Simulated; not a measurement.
# Dielectric response of CaS (001) films, part 2 of 4

Aim: the electronic and static ε of rocksalt CaS (001) from films of several thicknesses in a field.

Plane-wave DFT, PBEsol, built-in PAW.

So far. Step 2 (Relaxing the film, 6 atoms, units 3): The gap is 2.40 eV, with the valence edge 4.85 eV and the conduction edge 2.45 eV under the upper vacuum level.

## Step 3: The relaxed film, single point, 6 atoms, units 3

The film was relaxed beforehand; a single point on the relaxed positions gives its levels and potential.

Input file input.yaml:

```yaml
crystal:
  lattice:
    - [4.02343758, 0.0, 0.0]
    - [0.0, 4.02343758, 0.0]
    - [0.0, 0.0, 23.69]
  atoms:
    - { symbol: Ca, position: [0.5, 0.5, 0.3843851064] }
    - { symbol: S, position: [0.0, 0.0, 0.3806345789] }
    - { symbol: Ca, position: [0.0, 0.0, 0.4999999993] }
    - { symbol: S, position: [0.5, 0.5, 0.4999999989] }
    - { symbol: Ca, position: [0.5, 0.5, 0.6156148938] }
    - { symbol: S, position: [0.0, 0.0, 0.6193654227] }
kpoints:
  mp_grid: { grid: [8, 8, 1] }
hamiltonian:
  xc: pbesol
scf:
  occupations: { method: fixed }
  convergence: { dr2_threshold: 1.0e-09 }
efield:
  axis: 3
  dipole_correction: true
  ramp_position: 0.97
  ramp_width: 0.06
output:
  eigenvalues: true
  write_potential: true
  write_density: true
  volumetric_format: npy
```

On the command line:

```bash
> dft run input.yaml --threads 4 --pin off --max-ram 12288MiB --backend cpu --events-out ev --progress --plain --runs-dir out
```

Numbers of over 12 decimals in the logs are rounded to 6 here.

The log of the run:

```text
[...]
Crystal: 6 atoms, lattice volume = 383.495 Å³
Basis set: ecut = 420 eV, 7495 PW (Γ)
Bands: 30, of which v1, the nominal top of the filled ones, is band 24 counted from 1 (23 counted from 0)
Symmetry: 8 space group operations
k-points: 15 of 64
[...]
SCF iter   1: F=—  HF=-8048.135453 eV  |F-HF|=—  |Δ(HF+E_count)|=         —  Δρ=2.46e-3  dr2=5.01e-2  ethr=1.77e-3  p=-0.000 e·Å  D=-3.02e-9 V/Å  ΔV_dip=0.00 eV  dr2_dipole=1.62e-10  V_vac-E_F(+/−)=4.71/4.71 eV  ⟨swp⟩=7.3  Hψ=2130  notcnv=0  defer=52
[...]
SCF iter   8: F=-8048.123811 eV  HF=-8048.123811 eV  |F-HF|=1.11e-10  |Δ(HF+E_count)|=   7.52e-9  Δρ=4.11e-7  dr2=9.69e-10  ethr=2.08e-12  p=0.000 e·Å  D=6.81e-7 V/Å  ΔV_dip=-0.00 eV  dr2_dipole=1.64e-11  V_vac-E_F(+/−)=4.85/4.85 eV  ⟨swp⟩=23.7  Hψ=3290  notcnv=0
SCF 1 converged in 8 iterations: F = -8048.123811 eV  dr2 = 9.69e-10
[...]
WARN: The output density's exchange-correlation potential varies sharply where the density is thin. Do not read a vacuum level from v_tot or v_xc, or from such a field of the output density. On a cell that repeats whose density bears no net charge and no dipole along the vacuum's axis use v_es (v_loc + v_h of the components); under efield.dipole_correction with no amplitude use v_es + v_field, which holds any externa [...]
SCF converged after 8 iterations
Free energy (F): -8048.123811 eV
[...]
Internal energy: -8048.123811 eV  (E = F + TS)
E sigma→0 (E₀):  -8048.123811 eV
Fermi energy:    -0.966171 eV
Dipole field:    D = -0.000003 V/Å  (p = -0.000007 e·Å, saw-weighted, corrected)
Work function:   Φ+ = 4.8539 eV   Φ− = 4.8538 eV
[...]
--- Band table (eV; the first three rows and the last of 15) ---
  k-point 0: bands = [... 20 lower, -1.1784, -1.1784, -0.9662, -0.9662, 1.4334, 2.0797, 2.4305, 2.8668, ... 2 higher]
  k-point 1: bands = [... 20 lower, -1.4212, -1.3673, -1.2977, -1.1211, 1.8385, 2.4165, 2.6190, 2.9957, ... 2 higher]
  k-point 2: bands = [... 20 lower, -1.8495, -1.5546, -1.5278, -1.4451, 2.6828, 2.8705, 3.0242, 3.3326, ... 2 higher]
  k-point 14: bands = [... 20 lower, -1.9856, -1.9856, -1.7265, -1.2729, 1.8159, 1.8159, 3.4671, 3.4671, ... 2 higher]
```

Wall time 5.8 s (4 threads of Arm Neoverse V1, shared host); peak memory 0.67 GiB; 22 s of CPU time.

Numbers from this step:

```
dipole along the normal : -6.90e-6 e·Å
```

Running mean over 2.845 Å of the planar mean; the ramp of the sawtooth is left out. Table of electron's electrostatic potential energy less the highest filled level by z:

```csv
z (Å),electron's electrostatic potential energy less the highest filled level (eV)
4,4.85
6,4.78
8,-0.788
10,-2.87
12,-2.73
14,-2.74
16,0.776
18,4.82
20,4.85
```

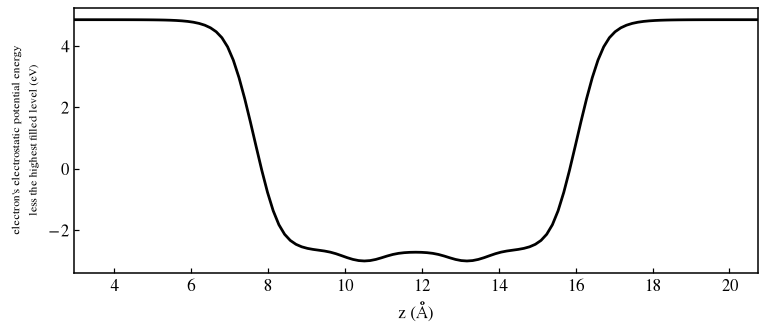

Electron's electrostatic potential energy less the highest filled level against z.

The gap is 2.40 eV, with the valence edge 4.85 eV and the conduction edge 2.45 eV under the upper vacuum level.

## Step 4: Single point, 6 atoms, units 3, field 0.1 V/Å

A sawtooth potential applies the field, turning back in the middle of the vacuum. With the dipole correction the typed value is the field outside the slab. The induced dipole is small, so the SCF threshold is tight.

Edit input.yaml of step 3 so:

```diff
@@ -18,3 +18,3 @@
   occupations: { method: fixed }
-  convergence: { dr2_threshold: 1.0e-09 }
+  convergence: { dr2_threshold: 1.0e-10 }
 efield:
@@ -24,4 +24,4 @@
   ramp_width: 0.06
+  amplitude: 0.1
 output:
-  eigenvalues: true
   write_potential: true
```

The log of the run:

```text
[...]
Crystal: 6 atoms, lattice volume = 383.495 Å³
Basis set: ecut = 420 eV, 7495 PW (Γ)
Bands: 30, of which v1, the nominal top of the filled ones, is band 24 counted from 1 (23 counted from 0)
Symmetry: 8 space group operations
k-points: 15 of 64
[...]
SCF iter   1: F=—  HF=-8049.634306 eV  |F-HF|=—  |Δ(HF+E_count)|=         —  Δρ=2.13e-2  dr2=5.16e0  ethr=3.10e-3  p=0.079 e·Å  D=3.74e-2 V/Å  ΔV_dip=-0.89 eV  dr2_dipole=9.62e-4  V_vac-E_F(+/−)=9.72/8.44 eV  ⟨swp⟩=7.5  Hψ=2074  notcnv=0  defer=59
[...]
SCF iter  13: F=-8048.127100 eV  HF=-8048.127100 eV  |F-HF|=1.64e-11  |Δ(HF+E_count)|=  2.03e-10  Δρ=6.23e-8  dr2=9.73e-12  ethr=1.00e-12  p=0.066 e·Å  D=3.10e-2 V/Å  ΔV_dip=-0.74 eV  dr2_dipole=3.04e-15  V_vac-E_F(+/−)=5.53/4.10 eV  ⟨swp⟩=22.5  Hψ=2627  notcnv=0
SCF 1 converged in 13 iterations: F = -8048.127100 eV  dr2 = 9.73e-12
[...]
SCF converged after 13 iterations
[...]
Free energy (F): -8048.127100 eV
[...]
Internal energy: -8048.127100 eV  (E = F + TS)
E sigma→0 (E₀):  -8048.127100 eV
Fermi energy:    -0.957147 eV
Dipole field:    D = 0.031040 V/Å  (p = 0.065784 e·Å, saw-weighted, corrected)
Work function:   not extracted (applied field tilts the vacuum); planar V_es + V_field profile in the machine report
[...]
--- Band table (eV; the first three rows and the last of 15) ---
  k-point 0: bands = [... 20 lower, -1.1882, -1.1882, -0.9571, -0.9571, 1.4309, 2.0792, 2.3868, 2.8676, ... 2 higher]
  k-point 1: bands = [... 20 lower, -1.4243, -1.3576, -1.3095, -1.1101, 1.8357, 2.4136, 2.5682, 3.0203, ... 2 higher]
  k-point 2: bands = [... 20 lower, -1.8515, -1.5732, -1.5237, -1.4275, 2.6675, 2.8437, 3.0300, 3.3416, ... 2 higher]
  k-point 14: bands = [... 20 lower, -1.9827, -1.9827, -1.7337, -1.2673, 1.8142, 1.8142, 3.4664, 3.4664, ... 2 higher]
```

Elapsed: 6.8 s, on 4 threads; peak memory 0.65 GiB.

This step gave:

- gap on the k-mesh: 2.388 eV
- dipole along the normal: 0.06578 e·Å

The dipole is 0.0658 e·Å, and the gap on the mesh 2.388 eV.

## Step 5: Single point, 6 atoms, units 3, field -0.1 V/Å

Edit input.yaml of step 4 so:

```diff
@@ -24,3 +24,3 @@
   ramp_width: 0.06
-  amplitude: 0.1
+  amplitude: -0.1
 output:
```

The log of the run:

```text
[...]
Crystal: 6 atoms, lattice volume = 383.495 Å³
Basis set: ecut = 420 eV, 7495 PW (Γ)
Bands: 30, of which v1, the nominal top of the filled ones, is band 24 counted from 1 (23 counted from 0)
Symmetry: 8 space group operations
k-points: 15 of 64
[...]
k-point 0: bands = [... 20 lower, -1.1882, -1.1882, -0.9571, -0.9571, 1.4309, 2.0792, 2.3868, 2.8676, ... 2 higher]
  k-point 1: bands = [... 20 lower, -1.4243, -1.3576, -1.3095, -1.1101, 1.8357, 2.4136, 2.5682, 3.0203, ... 2 higher]
  k-point 2: bands = [... 20 lower, -1.8515, -1.5732, -1.5237, -1.4275, 2.6675, 2.8437, 3.0300, 3.3416, ... 2 higher]
  k-point 14: bands = [... 20 lower, -1.9827, -1.9827, -1.7337, -1.2673, 1.8142, 1.8142, 3.4664, 3.4664, ... 2 higher]
[key lines of the parts left out:]
SCF converged after 13 iterations
Free energy (F): -8048.127100 eV
Fermi energy:    -0.957147 eV
Dipole field:    D = -0.031040 V/Å  (p = -0.065784 e·Å, saw-weighted, corrected)
```

Run time: 6.7 s. Hardware: 4 threads; peak memory 0.65 GiB; 26 s of CPU time.

The dipole is -0.0658 e·Å, and the gap on the mesh 2.388 eV.

## Step 6: Response with the atoms held, 6 atoms, units 3

This step: plane-wave DFT, PBEsol, built-in PAW; response to a field along the normal, atoms held.

The two fields give this film's response with the atoms held: the electronic part.

Numbers from this step:

```yaml
equivalent_conductor_thickness_p_eps_0ae: 7.353 Å
distance_between_the_outer_atoms: 5.656 Å
thickness: 8.535 Å
```

Local field over the applied field, running mean. From the potentials at -0.1 and 0.1 V/Å; running mean over 2.845 Å, taken twice. Local field over applied field against z:

```csv
z (Å),local field over applied field
6,0.881
8,0.443
10,0.185
12,0.184
14,0.197
16,0.517
18,0.919
```

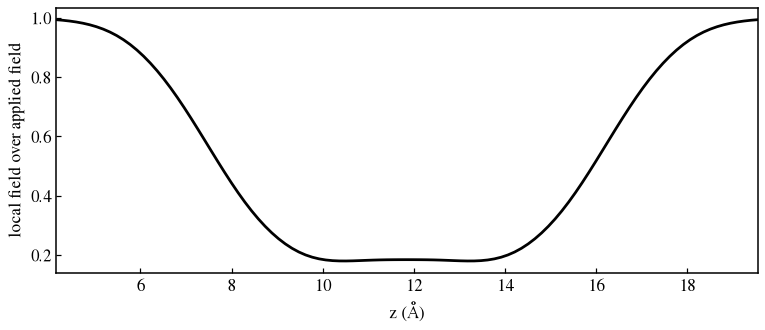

Local field over applied field against z.

The induced electron density oscillates, so the rows of the table below give means over windows of 2 Å about each position, cut where the curve ends. Its maxima inside the range that stand out by 2 % of the span (Å: e/Å³ per V/Å): 7.8: 0.00327, 11.3: 0.00187, 13.9: 0.00189. Its minima: 9.8: -0.00189, 12.4: -0.00187, 15.8: -0.00327.

Electrons, planar mean, per unit field. The induced electron density by z; means over each step:

```csv
z (Å),induced electron density (e/Å³ per V/Å)
6,4.6e-4
8,0.00213
10,-5.1e-4
12,-1.7e-4
14,6.2e-4
16,-0.00226
18,-2.7e-4
```

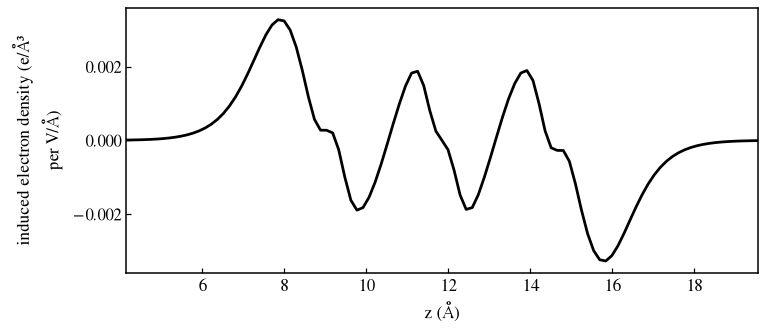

Induced electron density against z.

By hand: between -0.1 and 0.1 V/Å the dipole changes by 0.1316 e·Å, a slope of 0.6578 e·Å²/V. A perfect conductor of thickness t has p = ε₀AEt, so t = 180.95 × 0.6578 / 16.188 = 7.35 Å (e/ε₀ = 180.95 V·Å, A in Å²).

The induced dipole is that of a conductor 7.35 Å thick.

## Step 7: Field on, atoms free, 6 atoms, field 0.05 V/Å

This step: plane-wave DFT, PBEsol, built-in PAW.

Now the atoms may follow the field. A weak field makes forces of meV/Å to tens of meV/Å, so the force tolerance is set well below the usual one.

Edit input.yaml of step 5 so:

```diff
@@ -24,3 +24,6 @@
   ramp_width: 0.06
-  amplitude: -0.1
+  amplitude: 0.05
+relax:
+  f_tol: 0.0006
+  max_steps: 70
 output:
```

The log of the run:

```text
[...]
Crystal: 6 atoms, lattice volume = 383.495 Å³
Basis set: ecut = 420 eV, 7495 PW (Γ), exchange–correlation on 54×54×320 points (8 copies of the dense FFT grid, shifted against one another)
Bands: 30, of which v1, the nominal top of the filled ones, is band 24 counted from 1 (23 counted from 0)
Symmetry: 8 space group operations
k-points: 15 of 64
[...]
SCF iter   1: F=—  HF=-8049.631410 eV  |F-HF|=—  |Δ(HF+E_count)|=         —  Δρ=2.13e-2  dr2=5.15e0  ethr=3.10e-3  p=0.040 e·Å  D=1.87e-2 V/Å  ΔV_dip=-0.44 eV  dr2_dipole=2.39e-4  V_vac-E_F(+/−)=9.42/8.78 eV  ⟨swp⟩=7.9  Hψ=2165  notcnv=0  defer=57
[...]
SCF iter  13: F=-8048.124584 eV  HF=-8048.124584 eV  |F-HF|=5.28e-11  |Δ(HF+E_count)|=  2.76e-10  Δρ=6.34e-8  dr2=1.03e-11  ethr=1.00e-12  p=0.033 e·Å  D=1.55e-2 V/Å  ΔV_dip=-0.37 eV  dr2_dipole=1.48e-15  V_vac-E_F(+/−)=5.19/4.48 eV  ⟨swp⟩=7.3  Hψ=2239  notcnv=0
SCF 1 converged in 13 iterations: F = -8048.124584 eV  dr2 = 1.03e-11
[...]
relax step   1: F+E_penalty+E_count = -8048.12458438 eV  Δ(F+E_penalty+E_count) = +0.000e0 eV  max|allowed force component| = 2.274e-2 eV/Å  Δτ_max = 0.0000 Å  (13 SCF iters, accepted)
[...]
SCF iter   9: F=-8048.124348 eV  HF=-8048.124348 eV  |F-HF|=1.82e-12  |Δ(HF+E_count)|=  2.43e-10  Δρ=5.47e-8  dr2=7.21e-12  ethr=1.00e-12  p=0.046 e·Å  D=2.19e-2 V/Å  ΔV_dip=-0.52 eV  dr2_dipole=1.45e-13  V_vac-E_F(+/−)=5.12/4.56 eV  ⟨swp⟩=6.7  Hψ=2271  notcnv=0
SCF 2 converged in 9 iterations: F = -8048.124348 eV  dr2 = 7.21e-12
relax step   2: F+E_penalty+E_count = -8048.12434779 eV  Δ(F+E_penalty+E_count) = +2.366e-4 eV  max|allowed force component| = 3.638e-2 eV/Å  Δτ_max = 0.0087 Å  (9 SCF iters, rejected (line search))
SCF iter   1: F=—  HF=-8048.124637 eV  |F-HF|=—  |Δ(HF+E_count)|=         —  Δρ=1.36e-4  dr2=3.22e-4  ethr=1.07e-5  p=0.046 e·Å  D=2.19e-2 V/Å  ΔV_dip=-0.52 eV  dr2_dipole=1.91e-4  V_vac-E_F(+/−)=5.12/4.56 eV  ⟨swp⟩=4.3  Hψ=955  notcnv=0  defer=60
[...]
SCF iter   8: F=-8048.124720 eV  HF=-8048.124720 eV  |F-HF|=1.17e-10  |Δ(HF+E_count)|=   1.08e-9  Δρ=1.67e-7  dr2=7.14e-11  ethr=1.00e-12  p=0.038 e·Å  D=1.81e-2 V/Å  ΔV_dip=-0.43 eV  dr2_dipole=9.95e-15  V_vac-E_F(+/−)=5.16/4.51 eV  ⟨swp⟩=7.3  Hψ=2439  notcnv=0
SCF 3 converged in 8 iterations: F = -8048.124720 eV  dr2 = 7.14e-11
relax step   3: F+E_penalty+E_count = -8048.12472006 eV  Δ(F+E_penalty+E_count) = -1.357e-4 eV  max|allowed force component| = 1.387e-3 eV/Å  Δτ_max = 0.0029 Å  (8 SCF iters, accepted)
SCF iter   1: F=—  HF=-8048.124720 eV  |F-HF|=—  |Δ(HF+E_count)|=         —  Δρ=2.66e-6  dr2=1.84e-7  ethr=2.00e-9  p=0.038 e·Å  D=1.81e-2 V/Å  ΔV_dip=-0.43 eV  dr2_dipole=3.28e-8  V_vac-E_F(+/−)=5.16/4.51 eV  ⟨swp⟩=2.7  Hψ=909  notcnv=0  defer=33
[...]
SCF iter   5: F=-8048.124720 eV  HF=-8048.124720 eV  |F-HF|=3.91e-11  |Δ(HF+E_count)|=  1.33e-10  Δρ=6.38e-8  dr2=1.40e-11  ethr=1.00e-12  p=0.038 e·Å  D=1.81e-2 V/Å  ΔV_dip=-0.43 eV  dr2_dipole=7.26e-13  V_vac-E_F(+/−)=5.16/4.51 eV  ⟨swp⟩=6.9  Hψ=2211  notcnv=0
SCF 4 converged in 5 iterations: F = -8048.124720 eV  dr2 = 1.40e-11
relax step   4: F+E_penalty+E_count = -8048.12472019 eV  Δ(F+E_penalty+E_count) = -1.316e-7 eV  max|allowed force component| = 1.345e-4 eV/Å  Δτ_max = 0.0001 Å  (5 SCF iters, accepted)
NSCF: frozen V_eff on 15 k-points
[...]
SCF converged after 5 iterations
[...]
Free energy (F): -8048.124720 eV
[...]
Internal energy: -8048.124720 eV  (E = F + TS)
E sigma→0 (E₀):  -8048.124720 eV
Fermi energy:    -0.965870 eV
Dipole field:    D = 0.018081 V/Å  (p = 0.038320 e·Å, saw-weighted, corrected)
Work function:   not extracted (applied field tilts the vacuum); planar V_es + V_field profile in the machine report
[...]
--- Forces (eV/Å), atoms counted from 1 ---
  atom   1  Ca    -0.00000000     0.00000000    -0.00005453
  atom   2  S      0.00000000     0.00000000    -0.00002501
  atom   3  Ca     0.00000000     0.00000000     0.00013393
  atom   4  S      0.00000000     0.00000000    -0.00001745
  atom   5  Ca    -0.00000000     0.00000000    -0.00003523
  atom   6  S     -0.00000000     0.00000000    -0.00000494
  max |Σ_I F_I| component: 3.24e-6 eV/Å
--- Band table (eV; the first three rows and the last of 15) ---
  k-point 0: bands = [... 20 lower, -1.1788, -1.1788, -0.9659, -0.9659, 1.4334, 2.0797, 2.4264, 2.8668, ... 2 higher]
  k-point 1: bands = [... 20 lower, -1.4215, -1.3667, -1.2981, -1.1207, 1.8385, 2.4163, 2.6139, 2.9991, ... 2 higher]
  k-point 2: bands = [... 20 lower, -1.8496, -1.5552, -1.5275, -1.4445, 2.6818, 2.8673, 3.0260, 3.3338, ... 2 higher]
  k-point 14: bands = [... 20 lower, -1.9855, -1.9855, -1.7267, -1.2727, 1.8159, 1.8159, 3.4671, 3.4671, ... 2 higher]
--- Relaxed structure (4 steps of the walk, 3 accepted, 0 SCFs on fresh bases) ---
  F+E_penalty+E_count = -8048.12472019 eV   max|allowed force component| = 1.345e-4 eV/Å
  atoms:
    - { symbol: Ca, position: [0.5, 0.5, 0.384492] }
    - { symbol: S, position: [0, 0.0, 0.380508] }
    - { symbol: Ca, position: [0, 0.0, 0.500038] }
    - { symbol: S, position: [0.5, 0.5, 0.499996] }
    - { symbol: Ca, position: [0.5, 0.5, 0.615726] }
    - { symbol: S, position: [0, 0.0, 0.619240] }
```

Run time: 14 s. Hardware: 4 threads; peak memory 0.64 GiB; 56 s of CPU time.

Hardly anything moved in the relaxation; the energy changed by under 0.2 meV an atom.

Numbers from this step:

| Item | Value |
| --- | --- |
| gap on the k-mesh | 2.399 eV |
| dipole along the normal | 0.03832 e·Å |

The relaxation took 4 steps and lowered the energy by 1.4e-4 eV; the largest force on the free atoms ends at 1.3e-4 eV/Å.

The dipole is 0.0383 e·Å, and the gap on the mesh 2.399 eV.

## Step 8: Relaxing in the field, 6 atoms, field -0.05 V/Å

The opposite sign, again from the field-free geometry; the difference of the two cancels what relaxes without a field.

Edit input.yaml of step 7 so:

```diff
@@ -24,3 +24,3 @@
   ramp_width: 0.06
-  amplitude: 0.05
+  amplitude: -0.05
 relax:
```

The log of the run:

```text
[...]
Crystal: 6 atoms, lattice volume = 383.495 Å³
Basis set: ecut = 420 eV, 7495 PW (Γ), exchange–correlation on 54×54×320 points (8 copies of the dense FFT grid, shifted against one another)
Bands: 30, of which v1, the nominal top of the filled ones, is band 24 counted from 1 (23 counted from 0)
Symmetry: 8 space group operations
k-points: 15 of 64
[...]
--- Relaxed structure (4 steps of the walk, 3 accepted, 0 SCFs on fresh bases) ---
  F+E_penalty+E_count = -8048.12472019 eV   max|allowed force component| = 1.342e-4 eV/Å
  atoms:
    - { symbol: Ca, position: [0.5, 0.5, 0.384274] }
    - { symbol: S, position: [0, 0.0, 0.380760] }
    - { symbol: Ca, position: [0, 0.0, 0.499962] }
    - { symbol: S, position: [0.5, 0.5, 0.500004] }
    - { symbol: Ca, position: [0.5, 0.5, 0.615508] }
    - { symbol: S, position: [0, 0.0, 0.619492] }
[key lines of the parts left out:]
SCF converged after 5 iterations
Free energy (F): -8048.124720 eV
Fermi energy:    -0.965870 eV
Dipole field:    D = -0.018081 V/Å  (p = -0.038320 e·Å, saw-weighted, corrected)
```

Wall time 14 s (4 threads); peak memory 0.64 GiB.

No atom moved by 0.005 Å in the relaxation.

The relaxation took 4 steps and lowered the energy by 1.4e-4 eV; the largest force on the free atoms ends at 1.3e-4 eV/Å.

The dipole is -0.0383 e·Å, and the gap on the mesh 2.399 eV.

## Step 9: Response with the atoms relaxed, 6 atoms, units 3

This step: plane-wave DFT, PBEsol, built-in PAW; response to a field along the normal, atoms relaxed.

The two relaxed runs give the static response.

Numbers from this step:

| Quantity | Value |
| --- | --- |
| equivalent conductor thickness p/(ε₀AE) | 8.567 Å |

Local field over the applied field, running mean. From the potentials at -0.05 and 0.05 V/Å; running mean over 2.845 Å, taken twice. Local field over applied field against z:

```csv
z (Å),local field over applied field
5,0.970
6,0.860
7,0.632
8,0.328
9,0.123
10,0.0433
11,0.0826
12,0.0738
13,0.0739
14,0.0491
15,0.185
16,0.417
17,0.716
18,0.901
19,0.983
```

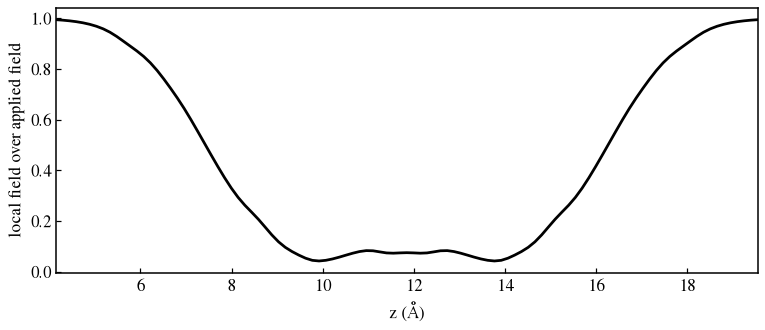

Local field over applied field, plotted against z.

The induced dipole is that of a conductor 8.57 Å thick.

(Part 2 of 4 ends here.)

[Logs are printed without paths, hosts, clocks, repeated set-up lines and the standing remarks that a program may print on its own settings, such as how far it seeks lower states.]

[Hosts, paths, dates, database ids (printed as entryN), source tags and the programs' standing remarks are cut or masked in the printed files.]

[Maps of the electrostatic potential energy from the program leave out the sawtooth potential of an applied field or a dipole correction, so their vacuum need not be flat; planar profiles and work functions include it.]
